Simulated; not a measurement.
# 1 ML Co on Mo(001), 1 substrate layers: which magnetic order is lowest, part 2 of 2

Does 1 ML Co on Mo(001), 1 substrate layers prefer parallel or opposed moments?

Plane-wave spin-polarised DFT; first run at LDA; each input names its own settings.

So far. Step 4 (Order 1, typed as ferro +): The run ends non-magnetic by the rule used here (no moment over 0.15 μB; the largest is 0.000).

### Step 5. Run 2 (antiferro q=(1/2,1/2,0) +−)

Level of this step: LDA; plane-wave spin-polarised DFT, collinear, PAW, self-consistent single point; PAW set soft_1.

Wavevectors q are in fractions of the reciprocal vectors of the first cell as typed.

Now an order with opposed moments, at the same cutoff and smearing.

The cell is doubled to 4 atoms to hold this order.

File input.yaml:

```yaml
crystal:
  lattice:
    - [6.29366, 0.0, 0.0]
    - [3.14683, 3.14683, 0.0]
    - [0.0, 0.0, 15.369124]
  atoms:
    - { symbol: Mo, position: [0.0, 0.0, 0.46989419] }
    - { symbol: Mo, position: [0.5, 0.0, 0.46989419] }
    - { symbol: Co, position: [0.0, 0.5, 0.53010581], spin: 2.0 }
    - { symbol: Co, position: [0.5, 0.5, 0.53010581], spin: -2.0 }
magnetization:
  spin_polarized: true
kpoints:
  mp_grid: { grid: [5, 10, 1] }
hamiltonian:
  xc: lda
  pseudopotentials: { kind: paw, paw: { folder: soft_1 }, xc_functional: pbe }
scf:
  occupations: { method: fermi_dirac, width: 0.1 }
  lower_state_search: "off"
checkpoint:
  write: ground.run
  compress: false
  write_wavefunctions: false
  write_every: 100000
```

Launch:

```bash
dft run input.yaml --threads 4 --pin off --max-ram 8192MiB --backend cpu --events-out ev --progress --plain --runs-dir out
```

Numbers of over 12 decimals in the logs are rounded to 6 here.

What it wrote:

```text
[...]
Crystal: 4 atoms, lattice volume = 304.387 Å³
Basis set: ecut = 420 eV, 6011 PW (Γ)
Bands: 40, of which v1, the nominal top of the filled ones, is band 31 counted from 1 (30 counted from 0)
Symmetry: 8 space group operations
[...]
k-points: 12 of 50
[...]
Starting moments: Σ|m| = 4 μB on 2 of 4 sites
Starting magnetic order: antiferromagnet; a translation exchanges its spin sublattices: spin-degenerate at every k-point
[...]
the translation (0.5, 0, 0) carries every atom to within crystal.symmetry.tolerance of an atom of its element with the starting moment reversed, but both spin channels are solved: the dense FFT box has an odd point count along it
SCF iter   1: F=—  HF=-19812.624990 eV  |F-HF|=—  |Δ(HF+E_count)|=         —  Δρ=9.53e-2 (↑9.53e-2 ↓9.53e-2)  dr2=1.12e2  dr2_m=8.30e0  M=-0.000 μB ∫|m|=0.918 μB  β_m=0.30  ethr=3.10e-3  ⟨swp⟩=8.8  Hψ=4628  notcnv=0
[...]
SCF iter  23: F=-19802.842935 eV  HF=-19802.842935 eV  |F-HF|=6.77e-10  |Δ(HF+E_count)|=   1.39e-8  Δρ=1.65e-7 (↑1.65e-7 ↓8.69e-8)  dr2=7.78e-10  dr2_m=1.15e-11  M=-0.000 μB ∫|m|=1.553 μB  ethr=1.16e-12  ⟨swp⟩=1.0  Hψ=3357  notcnv=0
SCF 1 converged in 23 iterations: F = -19802.842935 eV  dr2 = 7.78e-10
[...]
SCF converged after 23 iterations
an eigenvalue changed by more than its tolerance at an iteration that met the thresholds in force, so the SCF went on 2 times, its first undamped step at iteration 21: the last check found none over its tolerance
Magnetization: -0.0000 μB (31.0000 up, 31.0000 down)
Absolute magnetization: 1.5665 μB (∫|ρ↑−ρ↓|, with the PAW one-centre terms)
[...]
Per-site moments (μB) at R_I (Å): [(-4.4243177841475145e-9, 0.994085), (-4.424318035463038e-9, 0.994085), (0.641628, 0.994085), (-0.641629, 0.994085)]
Free energy (F): -19802.842935 eV
[...]
Internal energy: -19802.598749 eV  (E = F + TS)
E sigma→0 (E₀):  -19802.720842 eV
Entropy (-TS):   -0.244186 eV (-61.046 meV/atom)
Fermi energy:    -0.445400 eV
[...]
```

It took 15 s on 4 threads of Intel Xeon Platinum 8488C (Sapphire Rapids), shared host; peak memory 0.77 GiB.

Site moment by atom:

```csv
atom,site moment (μB)
Mo1,0.000
Mo2,0.000
Co3,0.642
Co4,-0.642
```

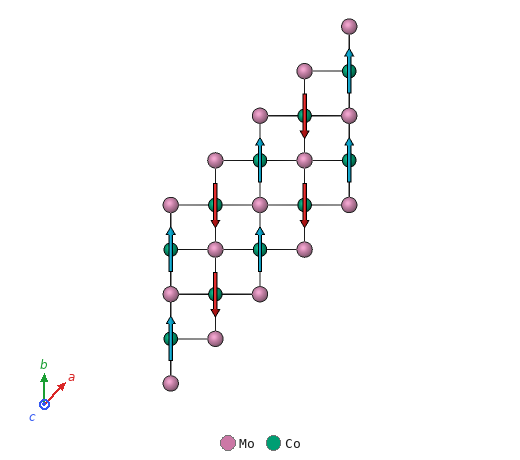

Site moment as arrows, the longest 0.642 μB. Up and down stand for the sign. Arrows give size and sign along the axis of quantisation, drawn up and down the page. The two directions have two colours. 2×2×1 cells are drawn. Some periodic images of atoms are drawn too.

The run ends antiferromagnetic, with moments up to 0.642 μB, 2.41 meV an atom below the first run in free energy.

### Step 6. Run 3 (antiferro q=(0,1/2,0) +−)

A self-consistent run from these starting moments shows which magnetic state they lead to.

The cell is doubled to 4 atoms to hold this order.

This run holds the same structure in another cell (a 6.294 → 3.147 Å, b 4.450 → 6.294 Å, γ 45.0 → 90.0°).

input.yaml, the sections that differ from step 5:

```yaml
crystal:
  lattice:
    - [3.14683, 0.0, 0.0]
    - [0.0, 6.29366, 0.0]
    - [0.0, 0.0, 15.369124]
  atoms:
    - { symbol: Mo, position: [0.0, 0.0, 0.46989419] }
    - { symbol: Mo, position: [0.0, 0.5, 0.46989419] }
    - { symbol: Co, position: [0.5, 0.25, 0.53010581], spin: 2.0 }
    - { symbol: Co, position: [0.5, 0.75, 0.53010581], spin: -2.0 }
kpoints:
  mp_grid: { grid: [10, 5, 1] }
# magnetization, hamiltonian, scf, checkpoint: as in step 5
```

What it wrote:

```text
[...]
Crystal: 4 atoms, lattice volume = 304.387 Å³
Basis set: ecut = 420 eV, 5965 PW (Γ)
Bands: 40, of which v1, the nominal top of the filled ones, is band 31 counted from 1 (30 counted from 0)
Symmetry: 4 space group operations
[...]
k-points: 18 of 50
[...]
Starting moments: Σ|m| = 4 μB on 2 of 4 sites
[...]
Absolute magnetization: 1.4361 μB (∫|ρ↑−ρ↓|, with the PAW one-centre terms)
[...]
Per-site moments (μB) at R_I (Å): [(-4.5124193201879956e-7, 0.994085), (-4.512419321603646e-7, 0.994085), (0.581108, 0.994085), (-0.581109, 0.994085)]
Free energy (F): -19802.841457 eV
[...]
Internal energy: -19802.588130 eV  (E = F + TS)
E sigma→0 (E₀):  -19802.714794 eV
Entropy (-TS):   -0.253328 eV (-63.332 meV/atom)
Fermi energy:    -0.453907 eV
[...]
[key lines of the parts left out:]
SCF converged after 27 iterations
Magnetization: -0.0000 μB (31.0000 up, 31.0000 down)
```

It took 25 s on 4 threads; peak memory 0.76 GiB.

Site moment by atom:

```csv
atom,site moment (μB)
Mo1,0.000
Mo2,0.000
Co3,0.581
Co4,-0.581
```

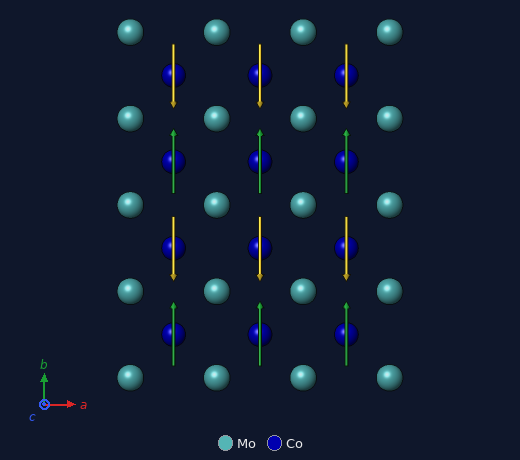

Site moment as arrows, the longest 0.581 μB. Up and down stand for the sign. Arrows give size and sign along the axis of quantisation, drawn up and down the page. The two directions have two colours. 3×2×1 cells are drawn. Some periodic images of atoms are drawn too.

The run ends antiferromagnetic, with moments up to 0.581 μB, 2.04 meV an atom below the first run in free energy.

### Step 7. The states side by side

Lowest of the starts tried; no proof of the ground state; «order kept» is no where a typed moment turned over or fell under 0.15 μB. Ranking, by row:

```csv
typed order,final state,order kept,energy over the lowest (meV an atom),energy (meV a magnetic atom),largest moment (μB),net moment (μB a cell),atoms
"antiferro q=(1/2,1/2,0) +-",antiferromagnetic,yes,0,0,0.642,0,4
"antiferro q=(0,1/2,0) +-",antiferromagnetic,yes,0.369,0.739,0.581,0,4
ferro +,non-magnetic,no,2.408,4.816,0,0,2
```

### Step 8. What came out

* lowest state found: antiferromagnetic (typed antiferro q=(1/2,1/2,0) +−)
* largest site moment in that state: 0.642 μB
* net moment a cell in that state: 0 μB
* next state: antiferromagnetic, 0.739 meV a magnetic atom higher

**Reading.** Of the runs that finished, the antiferromagnetic state from the start «antiferro q=(1/2,1/2,0) +−» lies lowest, with moments up to 0.642 μB, 0.74 meV a magnetic atom below the next, another antiferromagnetic state. The two lowest states lie so close that the mesh, the functional or spin–orbit coupling could swap them. 1 of 3 starts lost or turned typed moments, so their energies belong to the state reached, not the one typed. These are free energies at a smearing of 0.1 eV; extrapolated to zero width the step to the next state is 3.02 meV a magnetic atom.

**Limits.** Only free energies at a smearing of 0.1 eV are compared; with states at the Fermi level the differences shift at zero width. Only 3 distinct collinear end states were compared; further patterns, canted and longer-period orders are not in the ranking. The program's own search for lower states was off in the run that this rests on.

[Logs and program files are shortened in this print: banners, set-up blocks, solver, clock and traceback lines can be left out without a mark of their own.]

[Logs are printed without paths, hosts, clocks, repeated set-up lines and the standing remarks that a program may print on its own settings, such as how far it seeks lower states.]

[Hosts, paths, dates, database ids (printed as entryN), source tags and the programs' standing remarks are cut or masked in the printed files.]

[Where a cell is said to come from a database of computed structures, the database is the Materials Project.]
